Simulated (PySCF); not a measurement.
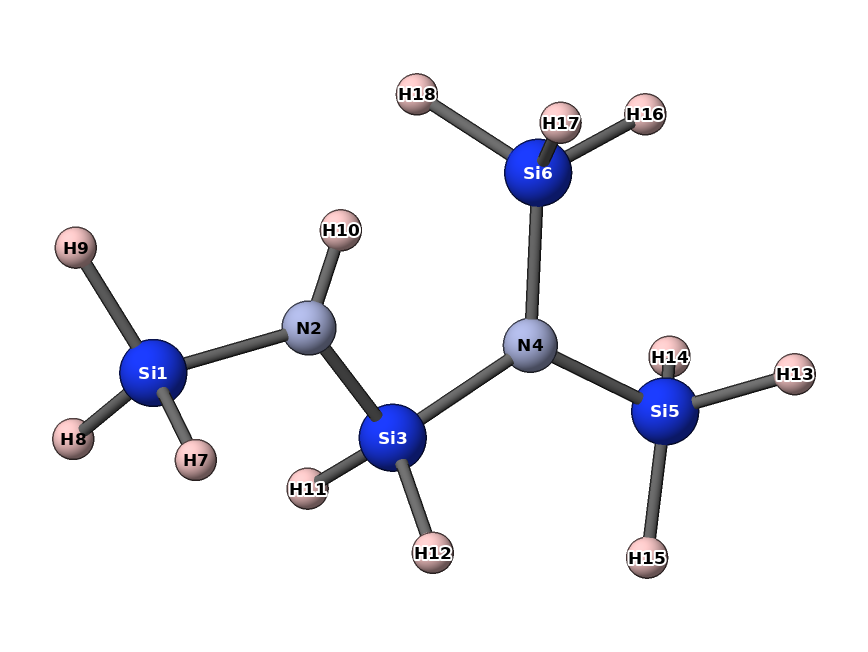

The questions are on isotropic NMR shieldings of the N atoms. Geometry: a frame of a GFN2-xTB molecular-dynamics simulation, not a minimum. Properties computed with GIAO PBE0/pcSseg-1 NMR shielding, non-relativistic, gas phase (PySCF 2.14.0).

List the isotropic NMR shieldings of the N atoms.

```tsv
atom	σ (ppm)
N2	264.6
N4	287.0
```

Timing: the PBE0/pcSseg-1 NMR shielding run behind this (18 atoms in its input) needed 81 s of wall time on one thread (processor not recorded).
